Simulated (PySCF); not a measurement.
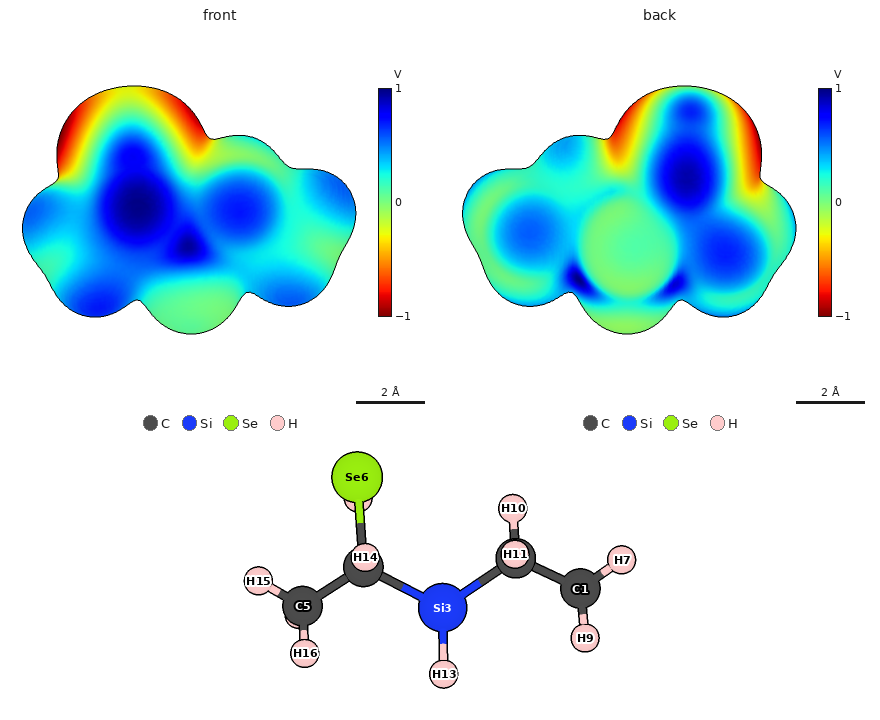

*C4H12SeSi (SMILES CC[SiH2][C@H](C)[SeH]). The molecular electrostatic potential painted on the density surface at 0.002 e/bohr³, seen from the front and from behind; the colour scale runs from red (negative) to blue (positive). The bare structure is drawn below in the same view.*

Geometry: GFN2-xTB.

Theory: wB97X-D/def2-SVPD, SCF density, gas phase in PySCF 2.14.0.

The calculation's input:

```
{"job": {"kind": "uv", "xc": "wB97X-D", "basis": "def2-SVPD", "nstates": 8, "ntriplets": 3}, "charge": 0, "multiplicity": 1}
C      2.925689    -0.230316    -0.348320
C      1.671430     0.018301     0.479006
Si     0.083534    -0.319649    -0.502448
C     -1.445504     0.003021     0.604181
C     -2.759257    -0.351402    -0.063555
Se    -1.454088     1.901230     1.197716
H      3.822897    -0.045090     0.239566
H      2.947005     0.422301    -1.217461
H      2.954314    -1.258978    -0.699538
H      1.677069     1.050165     0.835160
H      1.700716    -0.614411     1.368376
H     -0.015766     0.565966    -1.671945
H      0.016047    -1.721295    -0.938956
H     -1.356575    -0.536490     1.551232
H     -3.607241    -0.129049     0.583141
H     -2.773648    -1.413823    -0.300561
H     -2.880843     0.205186    -0.991239
H     -1.514538     2.460650    -0.136012
```

Launched as:

```sh
OMP_NUM_THREADS=1 python probes_run.py task.json out
```

Q: Describe the electrostatic potential map.

A: The most negative region (about −1.0 V, or −23 kcal/mol for a unit charge) lies over Se6, the most positive (about +1.0 V, or +23 kcal/mol for a unit charge) over Si3, H14 and H18.

Q: How polar is the molecule by this calculation?

A: Its dipole moment is 1.14 D.

Timing: the TDDFT wB97X-D/def2-SVPD run behind this (18 atoms in its input) took 2.1 min of wall time on one thread of Arm Neoverse N1, with a peak memory of 1 GiB. The host was shared with other jobs.
